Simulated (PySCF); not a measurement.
# C2H12Si4: what the fields show

Input file:

```
{"job": {"kind": "nmr", "xc": "PBE0", "basis": "pcSseg-1"}, "charge": 0, "multiplicity": 1}
C     -2.316998     0.897734     0.143583
C     -1.587858    -0.409299    -0.153032
Si    -0.353132    -0.268292    -1.641995
Si     1.386077    -0.817102    -0.153639
Si     3.135975     0.640200     0.257677
Si    -0.452039    -0.993862     1.306694
H     -1.608000     1.695017     0.363817
H     -2.978739     0.792493     1.003145
H     -2.920458     1.212222    -0.707729
H     -2.353987    -1.161690    -0.363697
H     -0.397566     1.080327    -2.223639
H     -0.740562    -1.164435    -2.739627
H      1.983781    -2.138857    -0.458974
H      3.974455     0.230379     1.387583
H      4.037548     0.794070    -0.887451
H      2.631052     1.978506     0.575074
H     -0.893988    -2.291452     1.835734
H     -0.554321    -0.069639     2.444819
```

Launched as:

```sh
OMP_NUM_THREADS=1 python probes_run.py task.json out
```

Geometry: GFN2-xTB.

Computed with PBE0/pcSseg-1, SCF density, gas phase, non-relativistic (PySCF 2.14.0).

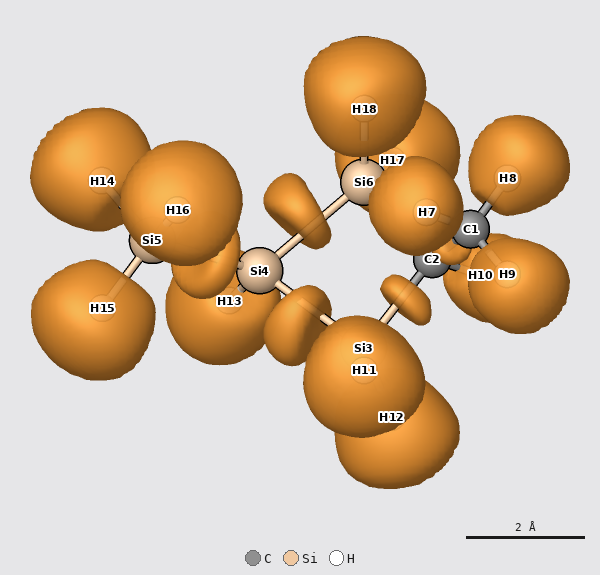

Figure 1. Isosurface of the ELF at 0.85 (orange), seen at a tilt. Core shells and regions of very low density are left out.

Q: Describe the localisation domains.

A: The ELF exceeds this value in one region between bonded C–C atoms (shared pairs), two regions between bonded C–Si atoms (shared pairs), three regions between bonded Si–Si atoms (shared pairs) and twelve regions around hydrogen nuclei. Along the contacts the grid gives the following. C–C (1.53 Å): the ELF peaks at about 0.95 between the atoms (a shared electron pair). C–Si (1.94 Å): the ELF peaks at about 0.95 between the atoms, as expected for a shared electron pair.

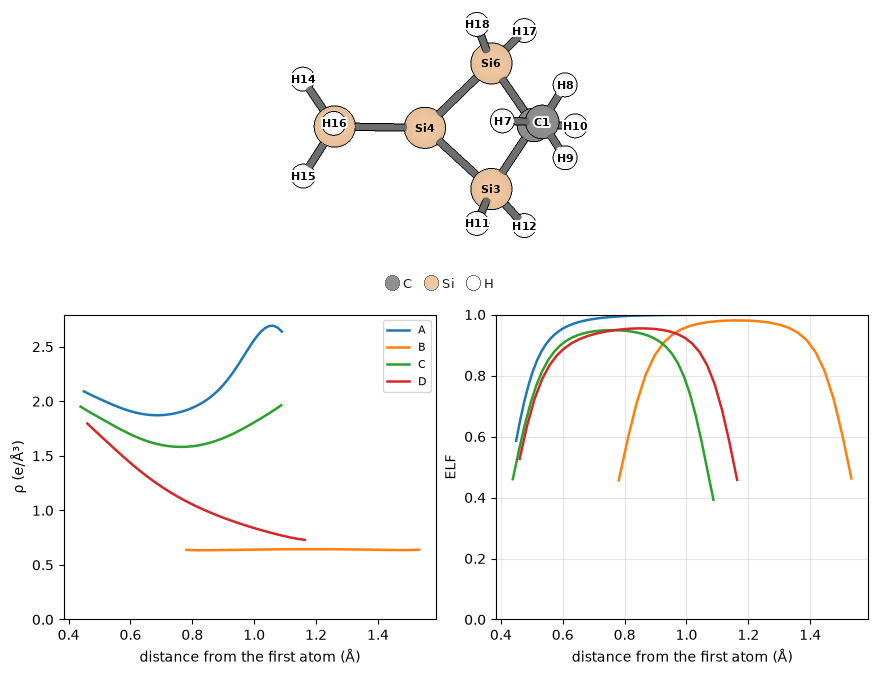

Figure 2. Electron density and electron localisation function along straight lines between neighbouring atoms. The curves leave out the atomic cores. The structure is drawn too.

Q: Which curve belongs to which contact (C–C, C–H, C–Si and Si–Si)? The first atom named is at distance zero.

A: Curve A: C–H (1.09 Å): the density is about 2 e/Å³ at the midpoint; the ELF climbs to about 1 towards the hydrogen, as it does in any bond to H; an ordinary covalent bond to hydrogen. Curve B: Si–Si (2.31 Å): ρ at the midpoint is about 0.64 e/Å³; the ELF peaks at about 1 between the atoms: localised, covalent bonding. Curve C: C–C (1.53 Å): ρ is about 1.6 e/Å³ halfway; the ELF peaks at about 0.95 between the atoms; a covalent bond. Curve D: C–Si (1.94 Å): ρ at the midpoint is about 0.86 e/Å³; the ELF peaks at about 0.95 between the atoms, as expected for a shared electron pair.

The PBE0/pcSseg-1 NMR shielding run behind this (18 atoms in its input) took 1.7 min on one thread of Intel Xeon at 2.5 GHz, with a peak memory of 0.9 GiB. The host was shared with other jobs.
